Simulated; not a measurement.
# Simulated scanning tunnelling microscopy of W(100)-(3x1)-O, bridge site

Constant-current images of W(100)-(3x1)-O, bridge site, simulated with PBE, 8 × 20 k-points in the plane, at a sample bias of −2 V and +2 V. Heights count from the topmost atom.

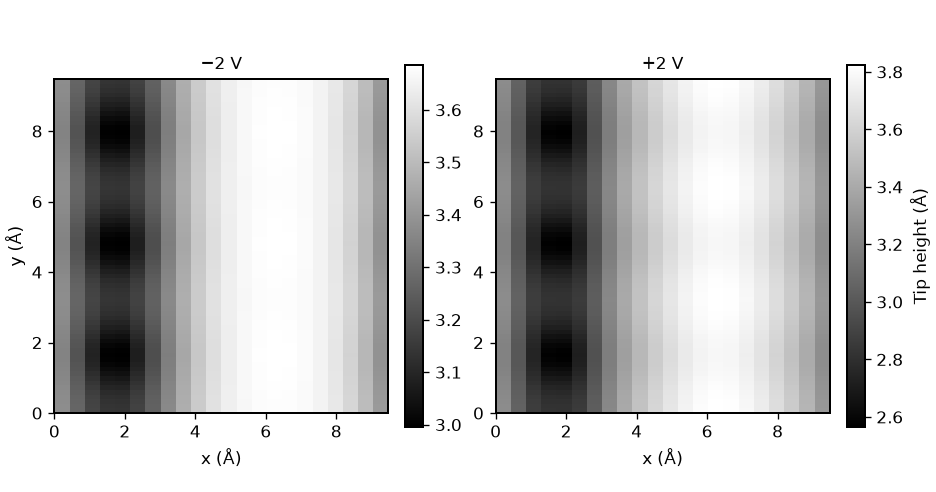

At −2 V, where electrons tunnel out of filled states of the sample, the tip stands highest between the atoms, and its height varies by 0.69 Å. At +2 V, where electrons tunnel into empty states of the sample, the tip stands highest over a W atom that lies 1.4 Å below the topmost atom, and its height varies by 1.26 Å. The images rest on the density of states at the tip's centre (Tersoff–Hamann), without a real tip's shape or forces.

The run (SCF and DOS, PBE, W15O, 16 atoms, k-mesh 8×20×1, cutoff 420 eV) took 5.8 min on 4 threads of Arm Neoverse V2, shared host.
